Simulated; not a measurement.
# Interface layers in Al/LiF/Pt, part 5 of 8

Aim: how does a layer inserted at one face change the conductance of Al/LiF/Pt? The lower electrode is Al fcc(111), the upper one Pt fcc(111); the barrier is LiF rock salt(111) (Li and Li faces). In the first transport cell, after relaxation, the nearest pair of electrode and barrier is Al–Li at 2.71 Å, along the normal, at the lower face and Pt–Li at 2.42 Å, along the normal, at the upper one. Added layers are forced onto the same net, whatever their own spacing. All share a net of side 2.857 Å, which strains the lower electrode by +0.0 %, the upper one by +1.8 % and the barrier by -0.7 %, against typed lattice constants near PBE's. The first steps treat the bulk electrodes alone.

PBE DFT, plane waves, PAW files (the session's first sound run).

So far, transmission at the Fermi level (a spin, zone mean): step 5 (the open system: T(E), inserted clean, atomic planes in the barrier 9) 1.0e-6; step 6 (conductance on a fine mesh, inserted clean, atomic planes in the barrier 9) 9.7e-7. Also channels of the lower lead: step 5 1.37; step 6 1.34.

### Step 7. Relaxing the interfaces, 19 atoms, spin collinear, inserted 2 monolayer of Co at the left face

This step: PBE DFT, plane waves, PAW files.

System of this step: Al/2 monolayer of Co/LiF/Pt. The cell holds 19 atoms: 4 Al, 2 Co, 5 Li, 4 F and 4 Pt. Cell: a = 2.857 Å, b = 2.857 Å, c = 48.235 Å, α = 90.0°, β = 90.0°, γ = 120.0°. Vacuum lies along c.

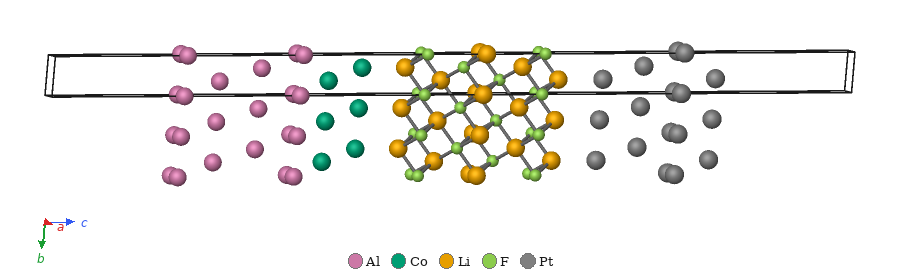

The cell of this step (aluminium pink, cobalt teal, lithium orange, fluorine green, platinum grey). 1×3×1 cells are drawn. Some periodic images of atoms are drawn too.

The new interface needs a relaxation of its own, since bond lengths at the faces set the dipole and the overlap. A short slab in vacuum serves: only the barrier and the layers next to it are taken over, and later cells can add or drop layers in the barrier's middle. The dipole correction removes the field that unlike faces would set up across the vacuum.

The input, input.yaml:

```yaml
crystal:
  lattice:
    - [2.857, 0.0, 0.0]
    - [-1.4285, 2.4742345786, 0.0]
    - [0.0, 0.0, 48.2345134008]
  atoms:
    - { symbol: Al, position: [0.0, 0.0, 0.165856343] }
    - { symbol: Al, position: [0.33333333, 0.66666667, 0.2142103114] }
    - { symbol: Al, position: [0.66666667, 0.33333333, 0.2625642798] }
    - { symbol: Al, position: [0.0, 0.0, 0.3109182482] }
    - { symbol: Co, position: [0.33333333, 0.66666667, 0.3504158297], spin: 1.7 }
    - { symbol: Co, position: [0.66666667, 0.33333333, 0.3880320483], spin: 1.7 }
    - { symbol: Li, position: [0.66666667, 0.33333333, 0.4417280394] }
    - { symbol: F, position: [0.0, 0.0, 0.4662102497] }
    - { symbol: Li, position: [0.33333333, 0.66666667, 0.49069246] }
    - { symbol: F, position: [0.66666667, 0.33333333, 0.5151746703] }
    - { symbol: Li, position: [0.0, 0.0, 0.5396568805] }
    - { symbol: F, position: [0.33333333, 0.66666667, 0.5641390908] }
    - { symbol: Li, position: [0.66666667, 0.33333333, 0.5886213011] }
    - { symbol: F, position: [0.0, 0.0, 0.6131035114] }
    - { symbol: Li, position: [0.33333333, 0.66666667, 0.6375857217] }
    - { symbol: Pt, position: [0.33333333, 0.66666667, 0.693354917] }
    - { symbol: Pt, position: [0.66666667, 0.33333333, 0.740284497] }
    - { symbol: Pt, position: [0.0, 0.0, 0.787214077] }
    - { symbol: Pt, position: [0.33333333, 0.66666667, 0.834143657] }
magnetization:
  spin_polarized: true
kpoints:
  mp_grid: { grid: [12, 12, 1] }
scf:
  occupations: { method: fermi_dirac, width: 0.1 }
  max_iter: 150
hamiltonian:
  xc: pbe
efield:
  axis: 3
  dipole_correction: true
relax:
  f_tol: 0.04
  max_steps: 60
output:
  forces: true
```

Started as:

```sh
$ dft run input.yaml --threads 4 --pin off --max-ram 12288MiB --backend cpu --events-out ev --progress --plain --runs-dir out
```

Numbers of over 12 decimals in the logs are rounded to 6 here.

What it wrote:

```text
[...]
Crystal: 19 atoms, lattice volume = 340.964 Å³
Basis set: ecut = 420 eV, 6701 PW (Γ), exchange–correlation on 40×40×648 points (8 copies of the dense FFT grid, shifted against one another)
Bands: 102, of which v1, the nominal top of the filled ones, is band 81 counted from 1 (80 counted from 0)
Symmetry: 6 space group operations
k-points: 19 of 144 (time reversal used)
[...]
Starting moments: Σ|m| = 3.4 μB on 2 of 19 sites
[...]
SCF iter   1: F=—  HF=-66767.372315 eV  |F-HF|=—  |Δ(HF+E_count)|=         —  Δρ=5.14e-2 (↑5.11e-2 ↓5.14e-2)  dr2=1.98e3  dr2_m=5.24e-2  M=2.919 μB ∫|m|=3.171 μB  β_m=1.00  ethr=3.10e-3  p=-0.000 e·Å  D=-3.20e-7 V/Å  ΔV_dip=0.00 eV  dr2_dipole=2.40e3  V_vac-E_F(+/−)=5.52/5.52 eV  ⟨swp⟩=8.9  Hψ=17560  notcnv=0  defer=29
[...]
spin=Collinear: LDOS preconditioning applied to the charge; magnetization (m = ρ↑ − ρ↓) channel mixes plain (no charge-response kernel on spin).
SCF iter   2: F=—  HF=-66762.306225 eV  |F-HF|=—  |Δ(HF+E_count)|=    5.07e0  Δρ=3.01e-2 (↑3.01e-2 ↓2.77e-2)  dr2=7.37e2  dr2_m=4.15e-2  M=2.921 μB ∫|m|=3.398 μB  β_m=0.43  ethr=3.10e-3  p=-0.018 e·Å  D=-9.30e-3 V/Å  ΔV_dip=0.45 eV  dr2_dipole=9.45e2  V_vac-E_F(+/−)=5.47/5.02 eV  ⟨swp⟩=2.4  Hψ=7154  notcnv=0  defer=126
density mixer auto → msr1: a metal under ldos (density of states about μ 1.55 of a free-electron gas's, 36 screened modes)
SCF iter   3: F=—  HF=-66761.997422 eV  |F-HF|=—  |Δ(HF+E_count)|=   3.09e-1  Δρ=1.30e-2 (↑7.58e-3 ↓1.30e-2)  dr2=2.69e1  dr2_m=7.28e-2  M=3.084 μB ∫|m|=3.719 μB  β_m=0.41  ethr=3.10e-3  p=-0.047 e·Å  D=-2.49e-2 V/Å  ΔV_dip=1.20 eV  dr2_dipole=4.04e1  V_vac-E_F(+/−)=5.68/4.48 eV  ⟨swp⟩=2.3  Hψ=6634  notcnv=0  defer=159
[...]
SCF iter  21: F=-66761.909200 eV  HF=-66761.909237 eV  |F-HF|=3.62e-5  |Δ(HF+E_count)|=   1.66e-6  Δρ=7.33e-5 (↑1.63e-5 ↓7.33e-5)  dr2=3.84e-5  dr2_m=2.71e-6  M=3.176 μB ∫|m|=3.743 μB  ethr=1.38e-8  p=-0.062 e·Å  D=-3.29e-2 V/Å  ΔV_dip=1.59 eV  dr2_dipole=1.13e-6  V_vac-E_F(+/−)=5.62/4.03 eV  ⟨swp⟩=2.9  Hψ=13362  notcnv=0
[...]
SCF 1 converged in 21 iterations: F = -66761.909200 eV  dr2 = 3.84e-5
[...]
relax step   1: F+E_penalty+E_count = -66761.90920045 eV  Δ(F+E_penalty+E_count) = +0.000e0 eV  max|allowed force component| = 6.998e-1 eV/Å  Δτ_max = 0.0000 Å  (21 SCF iters, dr2 threshold 4.00e-5 eV, accepted)
[...]
Starting moments: Σ|m| = 3.4 μB on 2 of 19 sites; this step starts from the density that it was given
[...]
SCF iter   9: F=-66761.989230 eV  HF=-66761.989245 eV  |F-HF|=1.55e-5  |Δ(HF+E_count)|=   1.39e-6  Δρ=1.87e-5 (↑9.49e-6 ↓1.87e-5)  dr2=1.36e-5  dr2_m=1.06e-7  M=3.177 μB ∫|m|=3.736 μB  ethr=8.09e-9  p=-0.062 e·Å  D=-3.30e-2 V/Å  ΔV_dip=1.59 eV  dr2_dipole=2.59e-6  V_vac-E_F(+/−)=5.62/4.03 eV  ⟨swp⟩=2.0  Hψ=10109  notcnv=0
[...]
SCF 2 converged in 9 iterations: F = -66761.989230 eV  dr2 = 1.36e-5
relax step   2: F+E_penalty+E_count = -66761.98922987 eV  Δ(F+E_penalty+E_count) = -8.003e-2 eV  max|allowed force component| = 4.878e-1 eV/Å  Δτ_max = 0.1946 Å  (9 SCF iters, dr2 threshold 3.06e-5 eV, accepted)
[...]
SCF iter   9: F=-66762.024027 eV  HF=-66762.024033 eV  |F-HF|=6.74e-6  |Δ(HF+E_count)|=   1.47e-7  Δρ=1.16e-5 (↑9.16e-6 ↓1.16e-5)  dr2=6.17e-6  dr2_m=2.47e-8  M=3.158 μB ∫|m|=3.714 μB  ethr=9.24e-9  p=-0.062 e·Å  D=-3.28e-2 V/Å  ΔV_dip=1.58 eV  dr2_dipole=1.20e-6  V_vac-E_F(+/−)=5.60/4.02 eV  ⟨swp⟩=2.8  Hψ=12396  notcnv=0
[...]
SCF 3 converged in 9 iterations: F = -66762.024027 eV  dr2 = 6.17e-6
relax step   3: F+E_penalty+E_count = -66762.02402669 eV  Δ(F+E_penalty+E_count) = -3.480e-2 eV  max|allowed force component| = 1.536e-1 eV/Å  Δτ_max = 0.1687 Å  (9 SCF iters, dr2 threshold 1.49e-5 eV, accepted)
[...]
relax step   4: F+E_penalty+E_count = -66762.03325753 eV  Δ(F+E_penalty+E_count) = -9.231e-3 eV  max|allowed force component| = 5.685e-2 eV/Å  Δτ_max = 0.0680 Å  (11 SCF iters, dr2 threshold 2.34e-6 eV, accepted)
SCF iter   1: F=—  HF=-66762.037036 eV  |F-HF|=—  |Δ(HF+E_count)|=         —  Δρ=1.90e-3 (↑1.49e-3 ↓1.90e-3)  dr2=2.88e-2  dr2_m=4.19e-3  M=3.151 μB ∫|m|=3.697 μB  β_m=1.00  ethr=2.47e-4  p=-0.062 e·Å  D=-3.30e-2 V/Å  ΔV_dip=1.59 eV  dr2_dipole=9.59e-3  V_vac-E_F(+/−)=5.60/4.01 eV  ⟨swp⟩=4.4  Hψ=8374  notcnv=0  defer=266
[...]
SCF iter  11: F=-66762.034692 eV  HF=-66762.034692 eV  |F-HF|=9.83e-8  |Δ(HF+E_count)|=   4.58e-9  Δρ=3.39e-6 (↑6.69e-7 ↓3.39e-6)  dr2=9.99e-8  dr2_m=6.34e-9  M=3.142 μB ∫|m|=3.691 μB  ethr=3.08e-11  p=-0.063 e·Å  D=-3.32e-2 V/Å  ΔV_dip=1.60 eV  dr2_dipole=9.15e-9  V_vac-E_F(+/−)=5.60/4.00 eV  ⟨swp⟩=2.6  Hψ=12509  notcnv=0
SCF 5 converged in 11 iterations: F = -66762.034692 eV  dr2 = 9.99e-8
relax step   5: F+E_penalty+E_count = -66762.03469188 eV  Δ(F+E_penalty+E_count) = -1.434e-3 eV  max|allowed force component| = 1.017e-2 eV/Å  Δτ_max = 0.0506 Å  (11 SCF iters, accepted)
SCF converged after 11 iterations
Magnetization: 3.1423 μB (82.0711 up, 78.9289 down)
Absolute magnetization: 3.6929 μB (∫|ρ↑−ρ↓|, with the PAW one-centre terms)
[...]
Per-site moments (μB) at R_I (Å): [(0.00350447, 1.178512), (-6.330954641037032e-5, 1.162300), (7.470802293989285e-5, 1.162300), (-0.019140, 1.034462), (1.474015, 0.992220), (1.872584, 0.992220), (-0.00793734, 0.832758), (-0.00357411, 0.832758), (-0.000145724, 0.834666), (-8.652556464208423e-5, 0.834666), (-3.832067214550934e-6, 0.834701), (-2.6638740765245933e-6, 0.834701), (7.153148263817166e-7, 0.835481), (1.3136634260926132e-6, 0.831777), (-8.5362738553483e-7, 0.831777), (1.6885331515080145e-6, 1.004383), (6.39784376328713e-6, 1.146818), (9.011154657416277e-6, 1.146818), (5.721951091259455e-6, 1.153211)]
Free energy (F): -66762.034692 eV
[...]
Internal energy: -66761.631424 eV  (E = F + TS)
E sigma→0 (E₀):  -66761.833058 eV
Entropy (-TS):   -0.403268 eV (-21.225 meV/atom)
Fermi energy:    6.837444 eV
Dipole field:    D = -0.033308 V/Å  (p = -0.062763 e·Å, saw-weighted, corrected)
Work function:   Φ+ = 5.6074 eV   Φ− = 4.0006 eV
[...]
--- Forces (eV/Å), atoms counted from 1 ---
  atom   1  Al     0.00000000    -0.00000000     0.00092067
  atom   2  Al     0.00000000    -0.00000000     0.00127456
  atom   3  Al     0.00000000     0.00000000    -0.00134751
  atom   4  Al     0.00000000     0.00000000     0.00566815
  atom   5  Co     0.00000000    -0.00000000    -0.01017630
  atom   6  Co     0.00000000     0.00000000     0.00690949
  atom   7  Li     0.00000000    -0.00000000    -0.00064624
  atom   8  F      0.00000000    -0.00000000    -0.00471769
  atom   9  Li    -0.00000000    -0.00000000     0.00374322
  atom  10  F      0.00000000    -0.00000000    -0.00361913
  atom  11  Li     0.00000000     0.00000000     0.00369662
  atom  12  F      0.00000000    -0.00000000    -0.00282169
  atom  13  Li    -0.00000000     0.00000000     0.00365651
  atom  14  F      0.00000000     0.00000000    -0.00725031
  atom  15  Li    -0.00000000     0.00000000     0.00558399
  atom  16  Pt     0.00000000     0.00000000     0.00100582
  atom  17  Pt     0.00000000     0.00000000     0.00012890
  atom  18  Pt     0.00000000    -0.00000000    -0.00250012
  atom  19  Pt     0.00000000    -0.00000000     0.00043720
  max |Σ_I F_I| component: 5.39e-5 eV/Å
--- Relaxed structure (5 steps of the walk, 5 accepted, 0 SCFs on fresh bases) ---
  F+E_penalty+E_count = -66762.03469188 eV   max|allowed force component| = 1.017e-2 eV/Å
  atoms:
[...]
- { symbol: Al, position: [0.333333, 0.666667, 0.219388] }
    - { symbol: Al, position: [0.666667, 0.333333, 0.266749] }
    - { symbol: Al, position: [-2.1425356594258796e-17, -2.92163954216059e-17, 0.314981] }
    - { symbol: Co, position: [0.333333, 0.666667, 0.354143] }
    - { symbol: Co, position: [0.666667, 0.333333, 0.390439] }
    - { symbol: Li, position: [0.666667, 0.333333, 0.442127] }
    - { symbol: F, position: [-2.1425356594258796e-17, -2.921639542160587e-17, 0.466258] }
    - { symbol: Li, position: [0.333333, 0.666667, 0.490823] }
    - { symbol: F, position: [0.666667, 0.333333, 0.515120] }
    - { symbol: Li, position: [-2.142535659425889e-17, -2.9216395421606414e-17, 0.539635] }
    - { symbol: F, position: [0.333333, 0.666667, 0.563935] }
    - { symbol: Li, position: [0.666667, 0.333333, 0.588446] }
    - { symbol: F, position: [-2.142535659425878e-17, -2.921639542160587e-17, 0.612813] }
    - { symbol: Li, position: [0.333333, 0.666667, 0.636859] }
    - { symbol: Pt, position: [0.333333, 0.666667, 0.687339] }
    - { symbol: Pt, position: [0.666667, 0.333333, 0.734817] }
    - { symbol: Pt, position: [-2.1425356594258796e-17, -2.92163954216059e-17, 0.781215] }
    - { symbol: Pt, position: [0.333333, 0.666667, 0.828011] }
```

Run time: 4.7 min. Hardware: 4 threads of Arm Neoverse V1, shared host; peak memory 2.1 GiB.

Relaxation path:

```
step  energy less that of the first step (eV)  largest force component (eV/Å)
   1                                   0.0000                          0.6998
   2                                  -0.0800                          0.4878
   3                                  -0.1148                          0.1536
   4                                  -0.1241                          0.0569
   5                                  -0.1255                          0.0102
```

The run keeps the 6 symmetry operations that it works with, so distortions that break them were not tested.

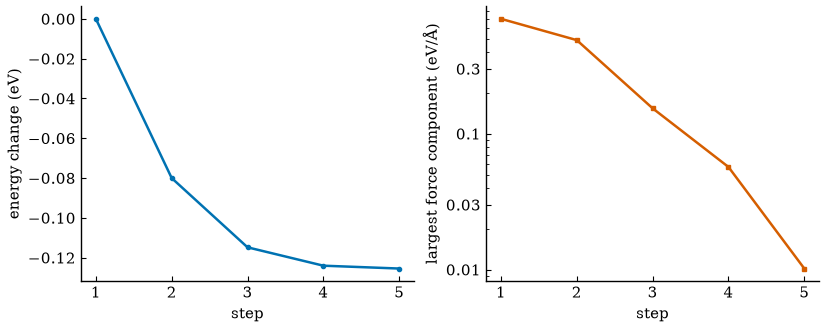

Energy and largest force along the relaxation.

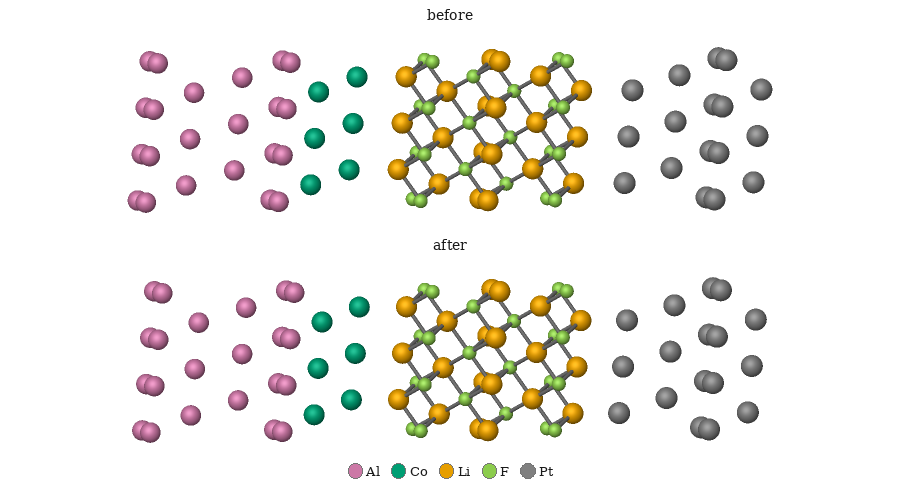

Before and after, at one scale.

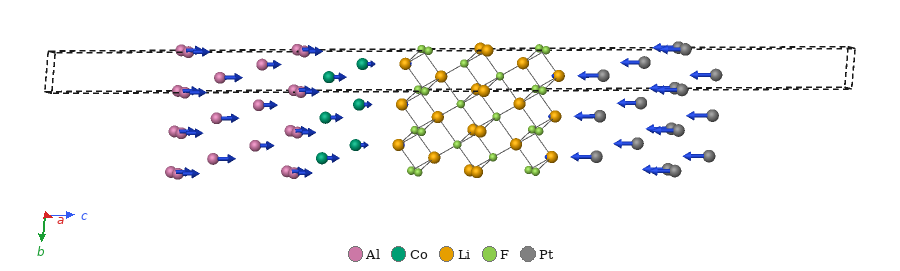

Displacements in the relaxation, exaggerated; the longest in the cell stands for 0.30 Å. 1×3×1 cells are drawn. Some periodic images of atoms are drawn too.

The atoms that moved most (Å):

```
atom     dx     dy      dz  length
Pt19  0.000  0.000  -0.296   0.296
Pt16  0.000  0.000  -0.290   0.290
Pt18  0.000  0.000  -0.289   0.289
Pt17  0.000  0.000  -0.264   0.264
 Al2  0.000  0.000   0.250   0.250
 Al1  0.000  0.000   0.239   0.239
 Al3  0.000  0.000   0.202   0.202
 Al4  0.000  0.000   0.196   0.196
```

The relaxed structure:

```cif
data_structure
_symmetry_space_group_name_H-M 'P 1'
_symmetry_Int_Tables_number 1
_cell_length_a 2.8570
_cell_length_b 2.8570
_cell_length_c 48.2345
_cell_angle_alpha 90.000
_cell_angle_beta 90.000
_cell_angle_gamma 120.000
_cell_volume 340.96
loop_
_atom_site_label
_atom_site_type_symbol
_atom_site_fract_x
_atom_site_fract_y
_atom_site_fract_z
_atom_site_occupancy
Al1 Al 0.00000 0.00000 0.17081 1
Al2 Al 0.33333 0.66667 0.21939 1
Al3 Al 0.66667 0.33333 0.26675 1
Al4 Al 0.00000 0.00000 0.31498 1
Co5 Co 0.33333 0.66667 0.35414 1
Co6 Co 0.66667 0.33333 0.39044 1
Li7 Li 0.66667 0.33333 0.44213 1
F8 F 0.00000 0.00000 0.46626 1
Li9 Li 0.33333 0.66667 0.49082 1
F10 F 0.66667 0.33333 0.51512 1
Li11 Li 0.00000 0.00000 0.53963 1
F12 F 0.33333 0.66667 0.56393 1
Li13 Li 0.66667 0.33333 0.58845 1
F14 F 0.00000 0.00000 0.61281 1
Li15 Li 0.33333 0.66667 0.63686 1
Pt16 Pt 0.33333 0.66667 0.68734 1
Pt17 Pt 0.66667 0.33333 0.73482 1
Pt18 Pt 0.00000 0.00000 0.78121 1
Pt19 Pt 0.33333 0.66667 0.82801 1
```

Numbers from this step:

- free energy: -66762.0347 eV
- Fermi energy: 6.837 eV
- magnetization: 3.142 μB
- absolute magnetization: 3.693 μB

The largest force component on a free atom ends at 0.010 eV/Å. At one or more of this run's solves the program warned of density in the dipole ramp over its bound, where dipole, forces and levels can be off.

(Continued in part 6 of 8.)

[Logs are printed without paths, hosts, clocks, repeated set-up lines and the standing remarks that a program may print on its own settings, such as how far it seeks lower states.]

[Hosts, paths, dates, database ids (printed as entryN), source tags and the programs' standing remarks are cut or masked in the printed files.]
